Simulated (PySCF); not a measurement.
**CH2Br2 (dibromomethane) at 6 levels**

We compute a comparison of 6 runs (HF/STO-3G, HF/3-21G, HF/def2-SVP, SVWN5/pcseg-1, B3LYP/6-31G*) of CH2Br2 (dibromomethane). Input form: a Python script.

Program for the calculation: PySCF 2.14.0.

## 1. Starting point

CH2Br2 has 5 atoms, charge 0, and is taken as a singlet. As SMILES, `BrCBr`. The coordinates come from a PBE0-D4/def2-TZVP relaxation.

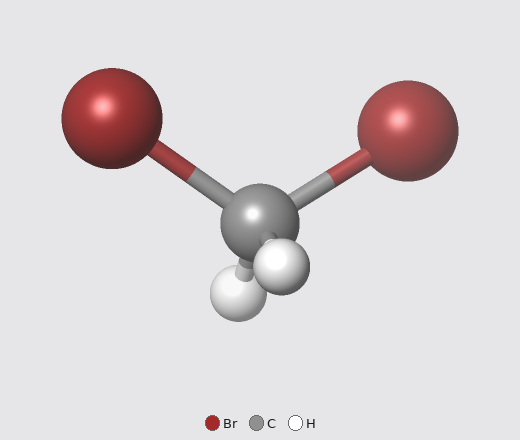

Viewed from a chosen angle; bromine red, carbon grey, hydrogen white.

## 2. Energy and gradient at HF/STO-3G (run 1)

Contents of input.xyz:

```xyz
5
CH2Br2
Br    -0.582370    -0.873340     1.500320
C     -0.105050     0.124070    -0.071970
Br     1.613500    -0.344140    -0.794330
H     -0.075830     1.173320     0.198040
H     -0.850250    -0.079900    -0.832070
```

Contents of input.py:

```python
import pyscf.grad
from pyscf import gto, scf

mol = gto.Mole()
mol.atom = 'input.xyz'
mol.spin = 0
mol.basis = 'sto-3g'
mol.max_memory = 1860
mol.verbose = 3
mol.build()

mf = scf.RHF(mol)
mf.conv_tol = 1e-10
mf.kernel()
if not mf.converged:
    mf = mf.newton().run(mf.mo_coeff, mf.mo_occ)

etot = mf.e_tot
print('E = %.10f Eh' % etot)
grad = mf.Gradients().kernel()
dip = mf.dip_moment()
pop, q = mf.mulliken_pop()
```

Run with:

```console
$ OMP_NUM_THREADS=1 python input.py
```

Output:

```text
converged SCF energy = -5127.89750191117
E = -5127.8975019112 Eh
--------------- RHF gradients ---------------
         x                y                z
0 Br     0.0007262905    -0.0020575914     0.0019578363
1 C    -0.0133104726     0.0157499980    -0.0091594035
2 Br     0.0023842345    -0.0016443703     0.0002082021
3 H     0.0050124286    -0.0061645268     0.0033808534
4 H     0.0051875189    -0.0058835094     0.0036125117
----------------------------------------------
Dipole moment(X, Y, Z, Debye): -0.92504,  1.09244, -0.63362
 ** Mulliken pop  **
pop of  0 Br 1s           2.00000
pop of  0 Br 2s           1.99983
pop of  0 Br 3s           1.99954
pop of  0 Br 4s           1.94470
pop of  0 Br 2px          1.99998
pop of  0 Br 2py          1.99993
pop of  0 Br 2pz          1.99983
pop of  0 Br 3px          1.99882
pop of  0 Br 3py          1.99629
pop of  0 Br 3pz          1.99073
pop of  0 Br 4px          1.92273
pop of  0 Br 4py          1.75937
pop of  0 Br 4pz          1.39494
pop of  0 Br 3dxy         1.99992
pop of  0 Br 3dyz         1.99937
pop of  0 Br 3dz^2        1.99968
pop of  0 Br 3dxz         1.99982
pop of  0 Br 3dx2-y2      1.99995
pop of  1 C 1s            1.99288
pop of  1 C 2s            1.28558
pop of  1 C 2px           0.94644
pop of  1 C 2py           1.01970
pop of  1 C 2pz           0.95446
pop of  2 Br 1s           2.00000
pop of  2 Br 2s           1.99983
pop of  2 Br 3s           1.99954
pop of  2 Br 4s           1.94470
pop of  2 Br 2px          1.99980
pop of  2 Br 2py          1.99998
pop of  2 Br 2pz          1.99996
pop of  2 Br 3px          1.98902
pop of  2 Br 3py          1.99908
pop of  2 Br 3pz          1.99774
pop of  2 Br 4px          1.28360
pop of  2 Br 4py          1.94121
pop of  2 Br 4pz          1.85220
pop of  2 Br 3dxy         1.99980
pop of  2 Br 3dyz         1.99996
pop of  2 Br 3dz^2        1.99988
pop of  2 Br 3dxz         1.99958
pop of  2 Br 3dx2-y2      1.99952
pop of  3 H 1s            0.89505
pop of  4 H 1s            0.89505
 ** Mulliken atomic charges  **
charge of    0Br =     -0.00543
charge of    1C =     -0.19907
charge of    2Br =     -0.00539
charge of    3H =      0.10495
charge of    4H =      0.10495
```

It took 1.8 s on 1 thread of Arm Neoverse V2, shared host; peak memory 0.12 GiB.

## 3. Energy and gradient at HF/3-21G (run 2)

Contents of run.py:

```python
import pyscf.grad
from pyscf import gto, scf

mol = gto.M(
    atom='''
Br      -0.582370      -0.873340       1.500320
C       -0.105050       0.124070      -0.071970
Br       1.613500      -0.344140      -0.794330
H       -0.075830       1.173320       0.198040
H       -0.850250      -0.079900      -0.832070
''',
    verbose=4,
    charge=0,
    max_memory=1860,
    basis='3-21g',
    spin=0,
)

mf = scf.RHF(mol)
mf.conv_tol = 1e-10
mf.kernel()
if not mf.converged:
    mf = mf.newton().run(mf.mo_coeff, mf.mo_occ)

energy = mf.e_tot
print('E(%s) = %.9f' % ('HF', energy))
grad = mf.Gradients().kernel()
mf.analyze()
```

Run with:

```console
$ OMP_NUM_THREADS=1 python run.py
```

Output:

```text
PySCF version 2.14.0

[INPUT] num. atoms = 5
[INPUT] num. electrons = 78
[INPUT] charge = 0
[INPUT] spin (= nelec alpha-beta = 2S) = 0
[INPUT] symmetry False subgroup None
[INPUT] Mole.unit = angstrom
[INPUT] Symbol           X                Y                Z      unit          X                Y                Z       unit  Magmom
[INPUT]  1 Br    -0.582370000000  -0.873340000000   1.500320000000 AA   -1.100519803163  -1.650373413628   2.835193899207 Bohr   0.0
[INPUT]  2 C     -0.105050000000   0.124070000000  -0.071970000000 AA   -0.198515729386   0.234458320275  -0.136003589185 Bohr   0.0
[INPUT]  3 Br     1.613500000000  -0.344140000000  -0.794330000000 AA    3.049073101986  -0.650330348508  -1.501066152526 Bohr   0.0
[INPUT]  4 H     -0.075830000000   1.173320000000   0.198040000000 AA   -0.143297932026   2.217253456475   0.374241361709 Bohr   0.0
[INPUT]  5 H     -0.850250000000  -0.079900000000  -0.832070000000 AA   -1.606739637411  -0.150989117353  -1.572384416467 Bohr   0.0

[... 62 lines left out ...]
One-electron Energy =                -7897.092506298265107
[... 7 lines left out ...]
MO #3   energy= -64.7940591609177  occ= 2
[... 5 lines left out ...]
MO #9   energy= -57.9803508721384  occ= 2
[... 5 lines left out ...]
MO #15  energy= -7.36920366078101  occ= 2
[... 5 lines left out ...]
MO #21  energy= -3.09848111121481  occ= 2
[... 5 lines left out ...]
MO #27  energy= -3.08096665662414  occ= 2
[... 5 lines left out ...]
MO #33  energy= -0.664690267360339 occ= 2
[... 5 lines left out ...]
MO #39  energy= -0.392890013757833 occ= 2
[... 5 lines left out ...]
MO #45  energy= 0.808607310298242  occ= 0
[... 5 lines left out ...]
MO #51  energy= 0.968505594309838  occ= 0
[... 5 lines left out ...]
MO #57  energy= 1.89699001440294   occ= 0
[... 26 lines left out ...]
pop of  1 C 3s            0.00205
pop of  1 C 2px           1.00604
pop of  1 C 2py           1.11496
pop of  1 C 2pz           1.02148
pop of  1 C 3px           0.00187
pop of  1 C 3py           0.00197
pop of  1 C 3pz           0.00184
pop of  2 Br 1s           2.00000
pop of  2 Br 2s           1.99992
pop of  2 Br 3s           1.99848
pop of  2 Br 4s           1.92083
pop of  2 Br 5s           0.00676
pop of  2 Br 2px          1.99998
pop of  2 Br 2py          1.99998
pop of  2 Br 2pz          1.99998
pop of  2 Br 3px          1.99972
pop of  2 Br 3py          1.99986
pop of  2 Br 3pz          1.99984
pop of  2 Br 4px          1.29771
pop of  2 Br 4py          1.93793
pop of  2 Br 4pz          1.85240
pop of  2 Br 5px          0.00431
pop of  2 Br 5py          0.00144
pop of  2 Br 5pz          0.00186
pop of  2 Br 3dxy         1.99958
pop of  2 Br 3dyz         1.99991
pop of  2 Br 3dz^2        1.99976
pop of  2 Br 3dxz         1.99941
pop of  2 Br 3dx2-y2      1.99932
pop of  3 H 1s            0.83775
pop of  3 H 2s            0.01317
pop of  4 H 1s            0.83775
pop of  4 H 2s            0.01317
 ** Mulliken atomic charges  **
charge of    0Br =     -0.01902
charge of    1C =     -0.26017
charge of    2Br =     -0.01897
charge of    3H =      0.14908
charge of    4H =      0.14908
Dipole moment(X, Y, Z, Debye): -1.00390,  1.18557, -0.68764
```

Wall time 1.9 s (1 thread of Arm Neoverse V2, shared host); peak memory 0.13 GiB.

Runs 3 to 5 aren't shown in full; the table further down has their settings and results.

## 4. Energy and forces at B3LYP/6-31G(d) (Cartesian functions) (run 6)

Contents of input.py:

```python
import pyscf.grad
from pyscf import gto, dft

molecule = gto.M(
    atom='''
Br    -0.582370    -0.873340     1.500320
C     -0.105050     0.124070    -0.071970
Br     1.613500    -0.344140    -0.794330
H     -0.075830     1.173320     0.198040
H     -0.850250    -0.079900    -0.832070
''',
    verbose=3,
    max_memory=1860,
    cart=True,
    basis='6-31g*',
)

mf = dft.RKS(molecule, xc='b3lyp')
mf.conv_tol = 1e-10
mf.grids.level = 5
mf.kernel()
if not mf.converged:
    mf = mf.newton().run(mf.mo_coeff, mf.mo_occ)

energy = mf.e_tot
print('E = %.10f Eh' % energy)
grad = mf.Gradients().kernel()
dip = mf.dip_moment()
pop, q = mf.mulliken_pop()
```

Run with:

```console
$ OMP_NUM_THREADS=1 python input.py
```

Output:

```text
converged SCF energy = -5187.06739671003
E = -5187.0673967100 Eh
--------------- RKS gradients ---------------
         x                y                z
0 Br     0.0041456950     0.0060705455    -0.0105000918
1 C     0.0050706312    -0.0059694581     0.0034463520
2 Br    -0.0112927584     0.0023541899     0.0056258174
3 H     0.0007546802    -0.0016870343     0.0003370706
4 H     0.0013229766    -0.0007691078     0.0010920706
----------------------------------------------
Dipole moment(X, Y, Z, Debye): -0.96386,  1.13834, -0.66028
 ** Mulliken pop  **
pop of  0 Br 1s           1.99822
pop of  0 Br 2s           1.98663
pop of  0 Br 3s           1.93266
pop of  0 Br 4s           1.62856
pop of  0 Br 5s           0.35458
pop of  0 Br 2px          1.99979
pop of  0 Br 2py          1.99977
pop of  0 Br 2pz          1.99971
pop of  0 Br 3px          1.99595
pop of  0 Br 3py          1.99545
pop of  0 Br 3pz          1.99420
pop of  0 Br 4px          1.37663
pop of  0 Br 4py          1.29549
pop of  0 Br 4pz          1.10930
pop of  0 Br 5px          0.52542
pop of  0 Br 5py          0.45545
pop of  0 Br 5pz          0.28618
pop of  0 Br 3dxx         0.95005
pop of  0 Br 3dxy         1.39003
pop of  0 Br 3dxz         1.38947
pop of  0 Br 3dyy         0.94987
pop of  0 Br 3dyz         1.38950
pop of  0 Br 3dzz         0.94965
pop of  0 Br 4dxx         0.39857
pop of  0 Br 4dxy         0.58318
pop of  0 Br 4dxz         0.58359
pop of  0 Br 4dyy         0.39896
pop of  0 Br 4dyz         0.58343
pop of  0 Br 4dzz         0.39955
pop of  0 Br 5dxx        -0.00192
pop of  0 Br 5dxy         0.02963
pop of  0 Br 5dxz         0.03456
pop of  0 Br 5dyy         0.00500
pop of  0 Br 5dyz         0.04148
pop of  0 Br 5dzz         0.02355
pop of  1  C 1s           1.99193
pop of  1  C 2s           0.70183
pop of  1  C 3s           0.69386
pop of  1  C 2px          0.62601
pop of  1  C 2py          0.71873
pop of  1  C 2pz          0.64253
pop of  1  C 3px          0.31875
pop of  1  C 3py          0.35453
pop of  1  C 3pz          0.32238
pop of  1  C 3dxx         0.00172
pop of  1  C 3dxy         0.00411
pop of  1  C 3dxz         0.01251
pop of  1  C 3dyy         0.00991
pop of  1  C 3dyz         0.00620
pop of  1  C 3dzz         0.00205
pop of  2 Br 1s           1.99822
pop of  2 Br 2s           1.98663
pop of  2 Br 3s           1.93266
pop of  2 Br 4s           1.62856
pop of  2 Br 5s           0.35458
pop of  2 Br 2px          1.99970
pop of  2 Br 2py          1.99979
pop of  2 Br 2pz          1.99978
pop of  2 Br 3px          1.99382
pop of  2 Br 3py          1.99606
pop of  2 Br 3pz          1.99572
pop of  2 Br 4px          1.05179
pop of  2 Br 4py          1.38793
pop of  2 Br 4pz          1.34172
pop of  2 Br 5px          0.23523
pop of  2 Br 5py          0.53799
pop of  2 Br 5pz          0.49376
pop of  2 Br 3dxx         0.94968
pop of  2 Br 3dxy         1.38926
pop of  2 Br 3dxz         1.38934
pop of  2 Br 3dyy         0.95012
pop of  2 Br 3dyz         1.39023
pop of  2 Br 3dzz         0.94993
pop of  2 Br 4dxx         0.39964
pop of  2 Br 4dxy         0.58369
pop of  2 Br 4dxz         0.58363
pop of  2 Br 4dyy         0.39851
pop of  2 Br 4dyz         0.58305
pop of  2 Br 4dzz         0.39875
pop of  2 Br 5dxx         0.03131
pop of  2 Br 5dxy         0.03448
pop of  2 Br 5dxz         0.03947
pop of  2 Br 5dyy        -0.00186
pop of  2 Br 5dyz         0.02867
pop of  2 Br 5dzz         0.00024
pop of  3  H 1s           0.52367
pop of  3  H 2s           0.24069
pop of  4  H 1s           0.52368
pop of  4  H 2s           0.24069
 ** Mulliken atomic charges  **
charge of    0Br =     -0.03214
charge of    1C =     -0.40705
charge of    2Br =     -0.03209
charge of    3H =      0.23564
charge of    4H =      0.23564
```

It took 42 s on 1 thread of Arm Neoverse V2, shared host; peak memory 0.87 GiB.

## 5. All runs side by side

```csv
run,level,integration grid,Cartesian functions,energy (Eh),dipole moment (D),HOMO energy (eV),LUMO energy (eV),wall time
1,HF/STO-3G,–,no,-5127.897502,1.57,-8.50,8.40,1.8 s
2,HF/3-21G,–,no,-5158.900093,1.70,-10.69,3.37,1.9 s
3,HF/def2-SVP,–,no,-5183.190603,1.68,-10.97,3.12,6.3 s
4,SVWN5/pcseg-1,5,no,-5179.582668,1.48,-6.94,-2.02,18 s
5,B3LYP/6-31G* (spherical functions),5,no,-5187.049566,1.64,-7.83,-1.13,43 s
6,B3LYP/6-31G* (Cartesian functions),5,yes,-5187.067397,1.63,-7.83,-1.14,42 s
```

## 6. What came out

```
                       quantity           value
            run 6: total energy  -5187.06740 Eh
           run 6: dipole moment          1.63 D
             run 6: HOMO energy        -7.83 eV
             run 6: LUMO energy        -1.14 eV
           run 6: HOMO–LUMO gap         6.69 eV
run 6: largest force on an atom      0.660 eV/Å
```

**Reading.** The dipole moment (its size) runs from 1.48 D (SVWN5/pcseg-1) to 1.70 D (HF/3-21G). The two ends differ in method and basis. The HOMO–LUMO gap runs from 4.92 eV (SVWN5/pcseg-1) to 16.90 eV (HF/STO-3G). Totals of different functionals can't be ranked against each other. In run 1 the basis is minimal, so the values are rough. All runs together took 1.9 min, the longest 43 s.
